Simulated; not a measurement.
## Geometry relaxation of SiH$_{3}$SOF$_{3}$ (part 1 of 2)

The run: geometry relaxation of SiH$_{3}$SOF$_{3}$. Method and program: RKS PBE0/6-31G*.

The input holds or restrains some coordinates. It belongs to a series of runs on one base structure; here: pulled along the bonds that form and break, towards end A. Figures and captions count atoms from 1; the log counts them from 0 in places.

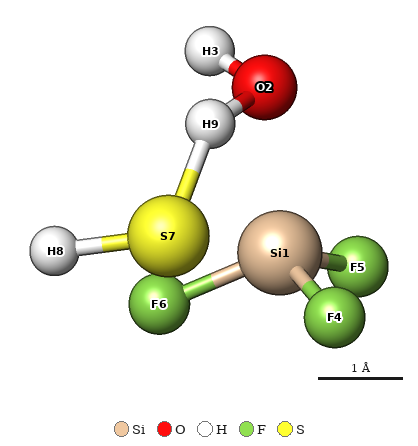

**Figure 1.** The input geometry (ball-and-stick view, seen at a tilt; atoms are numbered from 1 in the order of the input).

**Summary**

| quantity | value |
| --- | --- |
| outcome | converged under the restraints of the input |
| total energy | −28947.4629 eV |
| mean-field energy | −28947.4629 eV |
| largest force (length of the vector) at the end, held atoms and coordinates included | 0.785 eV/Å |
| hardware | 2 threads of Intel Xeon @ 2.50GHz (Skylake/Cascade Lake), 32 GiB of memory available, shared host |
| wall time | 77 s (CPU time 2.4 min) |
| peak memory | 0.26 GiB |

**The input**
```yaml
crystal:
  periodic: [false, false, false]
  atoms:
    - { symbol: Si, position_ang: [0.0, 0.0, 0.0] }
    - { symbol: O, position_ang: [0.0, 0.0, 2.03] }
    - { symbol: H, position_ang: [-0.9095, -0.2814, 2.3671] }
    - { symbol: F, position_ang: [1.4994, 0.0, -0.5295] }
    - { symbol: F, position_ang: [-0.7489, 1.2974, -0.5295] }
    - { symbol: F, position_ang: [-0.7489, -1.2974, -0.5295] }
    - { symbol: S, position_ang: [1.2839, -1.9497, 0.7757] }
    - { symbol: H, position_ang: [0.4989, -3.103, 0.6585] }
    - { symbol: H, position_ang: [0.673, -1.022, 1.8816] }
basis:
  gaussian: { orbitals: "6-31G*" }
hamiltonian:
  xc: pbe0
relax:
  f_tol: 0.15
  max_steps: 25
  restrain:
    - { distance: [0, 6], at: 3.36, k: 30.0 }
    - { distance: [8, 1], at: 2.21, k: 30.0 }
    - { distance: [0, 1], at: 1.68, k: 30.0 }
    - { distance: [8, 6], at: 1.4, k: 30.0 }
```

Command:
```bash
dft run input.yaml --threads 2 --pin off --max-ram 3072MiB --backend cpu --events-out ev --progress --plain --runs-dir out
```

**Output**
```
The last accepted step is kept in [file] (removed where the run ends without a failure and the disk answers)
Engine: dft, x86_64-unknown-linux-gnu
Functional definition: PBE0
  parameter a = 0.25
  parameter kappa = 0.804
  parameter beta = 0.06672455060314922
  exchange = (1 - a)*pbe_x(kappa = kappa, mu = beta*pi^2/3) + a*exact_x
  correlation = pbe_c(beta = beta)
990 factors; integrals over basis functions are off by at most 5.4e-4 eV
mean field evaluation 1: about -28938.3404 eV, gradient 5.8e1 eV
mean field evaluation 2: about -28932.5968 eV, gradient 8.4e1 eV
mean field evaluation 4: about -28943.9349 eV, gradient 2.3e0 eV
mean field evaluation 8: about -28943.9770 eV, gradient 5.4e-2 eV
mean field evaluation 16: about -28943.9770 eV, gradient 1.7e-5 eV
mean field -28943.97703500 eV, -1063.6715371041 hartree, gradient 1.7e-5 eV, S^2 0.000000; 0 other end points of the search recorded, 0 dependent functions left out
the calculation of the forces begins
reference -28943.97706138 eV, -1063.6715380734 hartree; 34, 34 occupied and 70, 70 virtual orbitals, 990 factors
relax step   1: F+E_penalty+E_count = -28943.97703500 eV  Δ(F+E_penalty+E_count) = +0.000e0 eV  max|allowed force component| = 3.591e0 eV/Å  E_restraint = 28.73695978 eV  max|allowed force component, restraints' pulls added| = 2.815e1 eV/Å  Δτ_max = 0.0000 Å  (28 SCF iters, accepted)
  distance Si 0 - S 6 = 2.4600 Å
  distance H 8 - O 1 = 1.2327 Å
  distance Si 0 - O 1 = 2.0300 Å
  distance H 8 - S 6 = 1.5674 Å
these checks for a lower state are left out or cut short: starts, cluster_reference, orbital_swaps, neighbouring_geometries, increment
990 factors; integrals over basis functions are off by at most 6.8e-4 eV
mean field -28945.09030367 eV, -1063.7124489730 hartree, gradient 1.4e-5 eV, S^2 0.000000; 0 other end points of the search recorded, 0 dependent functions left out
[... from here on the field's lines of each further geometry are left out, up to the last ...]
relax step   2: F+E_penalty+E_count = -28945.09030367 eV  Δ(F+E_penalty+E_count) = -1.113e0 eV  max|allowed force component| = 3.035e0 eV/Å  E_restraint = 14.20268428 eV  max|allowed force component, restraints' pulls added| = 2.080e1 eV/Å  Δτ_max = 0.1995 Å  (35 SCF iters, accepted)
relax step   3: F+E_penalty+E_count = -28945.93769133 eV  Δ(F+E_penalty+E_count) = -8.474e-1 eV  max|allowed force component| = 4.683e0 eV/Å  E_restraint = 4.26263567 eV  max|allowed force component, restraints' pulls added| = 1.043e1 eV/Å  Δτ_max = 0.1947 Å  (29 SCF iters, accepted)
relax step   4: F+E_penalty+E_count = -28946.73836063 eV  Δ(F+E_penalty+E_count) = -8.007e-1 eV  max|allowed force component| = 4.233e0 eV/Å  E_restraint = 0.29859491 eV  max|allowed force component, restraints' pulls added| = 3.809e0 eV/Å  Δτ_max = 0.1935 Å  (29 SCF iters, accepted)
relax step   5: F+E_penalty+E_count = -28947.20502483 eV  Δ(F+E_penalty+E_count) = -4.667e-1 eV  max|allowed force component| = 1.949e0 eV/Å  E_restraint = 0.03542772 eV  max|allowed force component, restraints' pulls added| = 2.389e0 eV/Å  Δτ_max = 0.1941 Å  (29 SCF iters, accepted)
relax step   6: F+E_penalty+E_count = -28947.29370471 eV  Δ(F+E_penalty+E_count) = -8.868e-2 eV  max|allowed force component| = 7.789e-1 eV/Å  E_restraint = 0.01987887 eV  max|allowed force component, restraints' pulls added| = 5.119e-1 eV/Å  Δτ_max = 0.1997 Å  (29 SCF iters, accepted)
relax step   7: F+E_penalty+E_count = -28947.36253674 eV  Δ(F+E_penalty+E_count) = -6.883e-2 eV  max|allowed force component| = 7.207e-1 eV/Å  E_restraint = 0.01789532 eV  max|allowed force component, restraints' pulls added| = 3.582e-1 eV/Å  Δτ_max = 0.1830 Å  (29 SCF iters, accepted)
relax step   8: F+E_penalty+E_count = -28947.32909313 eV  Δ(F+E_penalty+E_count) = +3.344e-2 eV  max|allowed force component| = 1.784e0 eV/Å  E_restraint = 0.01276170 eV  max|allowed force component, restraints' pulls added| = 1.647e0 eV/Å  Δτ_max = 0.1866 Å  (29 SCF iters, rejected (line search))
relax step   9: F+E_penalty+E_count = -28947.38812848 eV  Δ(F+E_penalty+E_count) = -2.559e-2 eV  max|allowed force component| = 6.351e-1 eV/Å  E_restraint = 0.02108131 eV  max|allowed force component, restraints' pulls added| = 2.976e-1 eV/Å  Δτ_max = 0.0916 Å  (29 SCF iters, accepted)
relax step  10: F+E_penalty+E_count = -28947.39579528 eV  Δ(F+E_penalty+E_count) = -7.667e-3 eV  max|allowed force component| = 6.885e-1 eV/Å  E_restraint = 0.01710256 eV  max|allowed force component, restraints' pulls added| = 3.003e-1 eV/Å  Δτ_max = 0.0981 Å  (28 SCF iters, accepted)
relax step  11: F+E_penalty+E_count = -28947.41640559 eV  Δ(F+E_penalty+E_count) = -2.061e-2 eV  max|allowed force component| = 7.268e-1 eV/Å  E_restraint = 0.01880831 eV  max|allowed force component, restraints' pulls added| = 1.474e-1 eV/Å  Δτ_max = 0.1500 Å  (27 SCF iters, accepted)
relax step  12: F+E_penalty+E_count = -28947.41225714 eV  Δ(F+E_penalty+E_count) = +4.148e-3 eV  max|allowed force component| = 1.026e0 eV/Å  E_restraint = 0.01956383 eV  max|allowed force component, restraints' pulls added| = 9.430e-1 eV/Å  Δτ_max = 0.1909 Å  (29 SCF iters, rejected (line search))
relax step  13: F+E_penalty+E_count = -28947.42641767 eV  Δ(F+E_penalty+E_count) = -1.001e-2 eV  max|allowed force component| = 8.603e-1 eV/Å  E_restraint = 0.01939750 eV  max|allowed force component, restraints' pulls added| = 1.187e-1 eV/Å  Δτ_max = 0.0930 Å  (29 SCF iters, accepted)
relax step  14: F+E_penalty+E_count = -28947.42525073 eV  Δ(F+E_penalty+E_count) = +1.167e-3 eV  max|allowed force component| = 9.096e-1 eV/Å  E_restraint = 0.01897782 eV  max|allowed force component, restraints' pulls added| = 8.485e-1 eV/Å  Δτ_max = 0.0967 Å  (29 SCF iters, rejected (line search))
relax step  15: F+E_penalty+E_count = -28947.43135432 eV  Δ(F+E_penalty+E_count) = -4.937e-3 eV  max|allowed force component| = 7.710e-1 eV/Å  E_restraint = 0.01917352 eV  max|allowed force component, restraints' pulls added| = 1.031e-1 eV/Å  Δτ_max = 0.0460 Å  (28 SCF iters, accepted)
relax step  16: F+E_penalty+E_count = -28947.43507206 eV  Δ(F+E_penalty+E_count) = -3.718e-3 eV  max|allowed force component| = 7.014e-1 eV/Å  E_restraint = 0.01913655 eV  max|allowed force component, restraints' pulls added| = 2.611e-1 eV/Å  Δτ_max = 0.0486 Å  (29 SCF iters, accepted)
relax step  17: F+E_penalty+E_count = -28947.44204547 eV  Δ(F+E_penalty+E_count) = -6.973e-3 eV  max|allowed force component| = 6.946e-1 eV/Å  E_restraint = 0.01927545 eV  max|allowed force component, restraints' pulls added| = 2.652e-1 eV/Å  Δτ_max = 0.0750 Å  (28 SCF iters, accepted)
relax step  18: F+E_penalty+E_count = -28947.45326106 eV  Δ(F+E_penalty+E_count) = -1.122e-2 eV  max|allowed force component| = 6.811e-1 eV/Å  E_restraint = 0.01844604 eV  max|allowed force component, restraints' pulls added| = 2.686e-1 eV/Å  Δτ_max = 0.1125 Å  (30 SCF iters, accepted)
the calculation of the forces begins
reference -28947.46294628 eV, -1063.7996419808 hartree; 34, 34 occupied and 70, 70 virtual orbitals, 990 factors
relax step  19: F+E_penalty+E_count = -28947.46291799 eV  Δ(F+E_penalty+E_count) = -9.657e-3 eV  max|allowed force component| = 7.219e-1 eV/Å  E_restraint = 0.01867759 eV  max|allowed force component, restraints' pulls added| = 8.197e-2 eV/Å  Δτ_max = 0.0859 Å  (28 SCF iters, accepted)
  distance Si 0 - S 6 = 3.3659 Å
  distance H 8 - O 1 = 2.2132 Å
  distance Si 0 - O 1 = 1.6557 Å
  distance H 8 - S 6 = 1.3753 Å
990 factors; integrals over basis functions are off by at most 6.0e-4 eV
mean field evaluation 160: about -28947.4629 eV, gradient 3.7e-5 eV
```

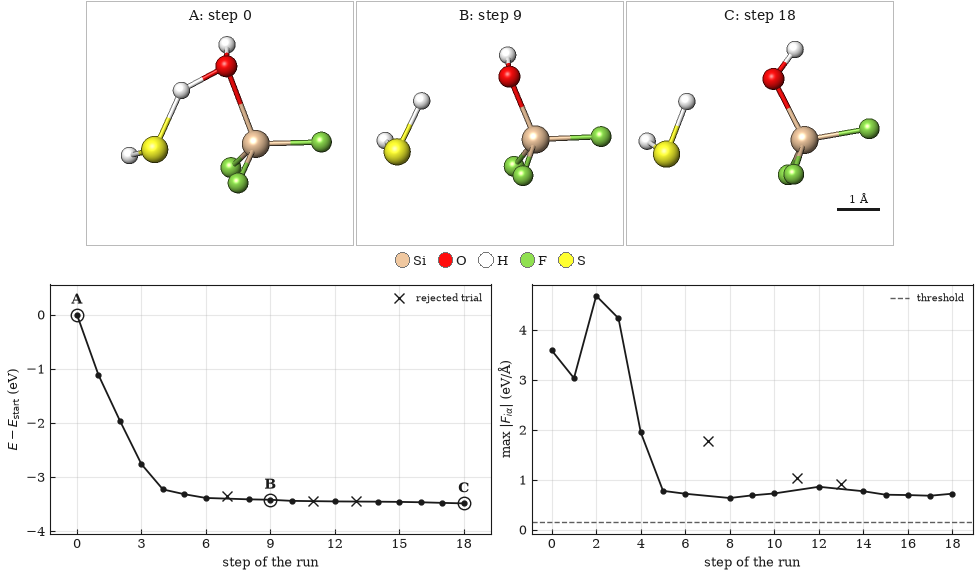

**Figure 2.** Frames of the restrained relaxation (ball-and-stick view, seen on its broad side) above the curves, on which the letters mark them (the first geometry is step 0 here and step 1 in the log).

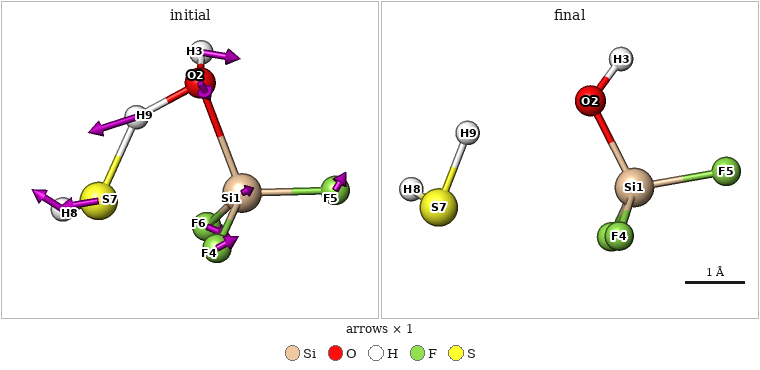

**Figure 3.** Before (left) and after (right) the restrained relaxation, at one scale (ball-and-stick view, seen on its broad side). The pink arrows give the displacements, at true length. Over 18 geometry steps the energy falls by 3.486 eV. The largest force component goes from 3.6 to 0.72 eV/Å. The line search rejected the trial steps at points 7, 11, 13 (counted from 0) and went back. The largest move after the best rigid fit is that of H9, 0.88 Å. Largest moves by element: H 0.88 Å, S 0.69 Å, O 0.46 Å, F 0.46 Å, Si 0.24 Å. Distances before and after: O2–H9 1.233 → 2.213 Å, Si1–O2 2.030 → 1.656 Å, S7–H9 1.567 → 1.375 Å, S7–H8 1.400 → 1.344 Å. Among the angles that change: H8–S7–H9 109.2° → 92.7°, O2–Si1–F6 109.5° → 113.8°, Si1–O2–H3 109.5° → 113.0°. (Atoms are counted from 1 in the order of the input.)

```
mean field -28947.46291799 eV, -1063.7996409411 hartree, gradient 1.6e-5 eV, S^2 0.000000; 1 other end points of the search recorded, 0 dependent functions left out
the calculation of the forces begins
reference -28947.46294628 eV, -1063.7996419808 hartree; 34, 34 occupied and 70, 70 virtual orbitals, 990 factors
Total energy: -28947.46294628 eV, -1063.7996419808 hartree
Atom 0 at    -0.163031     0.169053    -0.000203 Å, force    -0.147006     0.079030     0.708629 eV/Å
Atom 1 at    -0.237720    -0.066938     1.636856 Å, force    -0.111223     0.123308    -0.721910 eV/Å
Atom 2 at    -1.009674     0.349996     2.043819 Å, force     0.077015     0.029301     0.001823 eV/Å
Atom 3 at     1.329401     0.391869    -0.457050 Å, force     0.003755    -0.007551    -0.012547 eV/Å
Atom 4 at    -0.978549     1.495349    -0.320106 Å, force    -0.002909    -0.011011    -0.027815 eV/Å
Atom 5 at    -0.846357    -0.981322    -0.841351 Å, force     0.020790    -0.005995    -0.007820 eV/Å
Atom 6 at     1.606485    -2.540055     0.926429 Å, force    -0.096948     0.321303     0.586762 eV/Å
Atom 7 at     0.651856    -3.450710     1.182147 Å, force    -0.021276    -0.015975    -0.001975 eV/Å
Atom 8 at     1.195490    -1.723342     1.953858 Å, force     0.277802    -0.512410    -0.525147 eV/Å
Dipole moment:    -0.459911     0.035218     0.468769 e Å
```

**Trajectory as extended XYZ (Å, eV, eV/Å), 19 frames, from step=1 to step=19**
```
9
Properties=species:S:1:pos:R:3:forces:R:3 step=1 energy=-28943.97703
Si    0.0000    0.0000    0.0000    1.4410  -2.5035   2.0101
O     0.0000    0.0000    2.0300   -2.2658   1.1218  -1.8570
H    -0.9095   -0.2814    2.3671    1.4021   0.5467  -0.5245
F     1.4994    0.0000   -0.5295   -0.0157   3.2705  -1.1906
F    -0.7489    1.2974   -0.5295    0.1784  -0.3769   0.6247
F    -0.7489   -1.2974   -0.5295   -2.4260   1.2114  -1.1060
S     1.2839   -1.9497    0.7757    1.2614  -3.5912   1.3721
H     0.4989   -3.1030    0.6585    0.4374   1.1843   0.6074
H     0.6730   -1.0220    1.8816   -0.0130  -0.8629   0.0637
9
Properties=species:S:1:pos:R:3:forces:R:3 step=2 energy=-28945.09030
Si   -0.0459    0.0663    0.0206    1.8844  -3.0348   2.6162
O    -0.0827    0.1154    1.9582   -1.1828   0.1993  -2.8480
H    -0.9095   -0.2733    2.3640    0.8691   0.6698  -0.8660
F     1.4760    0.0339   -0.5262   -1.3221   2.0049   0.0087
F    -0.7654    1.3232   -0.5355   -0.5355   0.8646  -0.1225
F    -0.7671   -1.2658   -0.5297   -0.8890   1.5336  -0.0242
S     1.3897   -2.0966    0.8594    0.6004  -1.0683   1.5238
H     0.4948   -3.1068    0.6645    0.0403   0.5388   0.6263
H     0.7579   -1.1522    1.8490    0.5352  -1.7079  -0.9142
```
